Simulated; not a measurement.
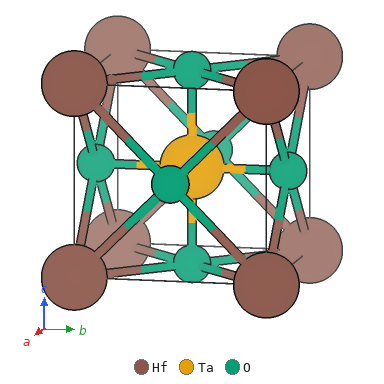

System: HfTaO₃, space group Pm-3m (No. 221) (cell built by us, not taken from a database). The picture shows the cell.

Input of the run:
```
crystal:
  lattice:
    - [3.9646881411, 0.0, 0.0]
    - [0.0, 3.9646881411, 0.0]
    - [0.0, 0.0, 3.9646881411]
  atoms:
    - { symbol: Hf, position: [0.0, 0.0, 0.0] }
    - { symbol: Ta, position: [0.5, 0.5, 0.5] }
    - { symbol: O, position: [0.0, 0.5, 0.5] }
    - { symbol: O, position: [0.5, 0.0, 0.5] }
    - { symbol: O, position: [0.5, 0.5, 0.0] }
basis:
  ecutwfc: 420
kpoints:
  mp_grid: { grid: [10, 10, 10] }
hamiltonian:
  xc: pbesol
scf:
  occupations: { method: fermi_dirac, width: 0.15 }
output:
  forces: true
  stress: true
  eigenvalues: true
elastic:
  mode: clamped_ion
  amplitude: 0.005
```

Computed with an electronic-structure code: elastic stress-strain coefficients at zero temperature from small strains of the given cell, Voigt order xx yy zz yz xz xy, Cartesian axes of the cell vectors; plane waves with PAW datasets, Γ-centred k mesh. Level: PBEsol, no spin polarisation.

- wave cutoff: 420 eV
- k mesh: 10×10×10
- occupations: Fermi–Dirac
- smearing width: 0.15 eV
- ions: clamped
- strain amplitude: 0.005

Describe the result: the stiffness matrix in Voigt order.

Its least eigenvalue is negative (−66.7 GPa), so the crystal is mechanically unstable; C44 is negative.

Stiffness matrix C (GPa), Voigt order:
|  | xx | yy | zz | yz | xz | xy |
| --- | --- | --- | --- | --- | --- | --- |
| xx | 387.6 | 129.6 | 129.6 | 0.0 | 0.0 | 0.0 |
| yy | 129.6 | 387.6 | 129.6 | 0.0 | 0.0 | 0.0 |
| zz | 129.6 | 129.6 | 387.6 | 0.0 | 0.0 | 0.0 |
| yz | 0.0 | 0.0 | 0.0 | −66.7 | 0.0 | 0.0 |
| xz | 0.0 | 0.0 | 0.0 | 0.0 | −66.7 | 0.0 |
| xy | 0.0 | 0.0 | 0.0 | 0.0 | 0.0 | −66.7 |

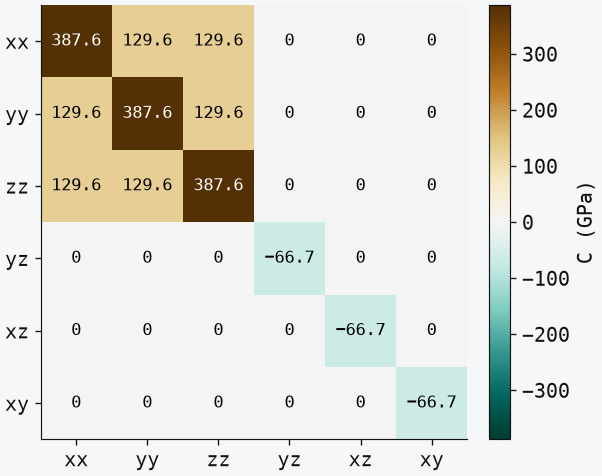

Note: metal sensitive to the k mesh; no spin polarisation, a magnetic state may lie lower.

The PBEsol elastic-constant run behind this (5 atoms in its input) took 2.4 min of wall time on one thread (processor not recorded). The program was a development build.
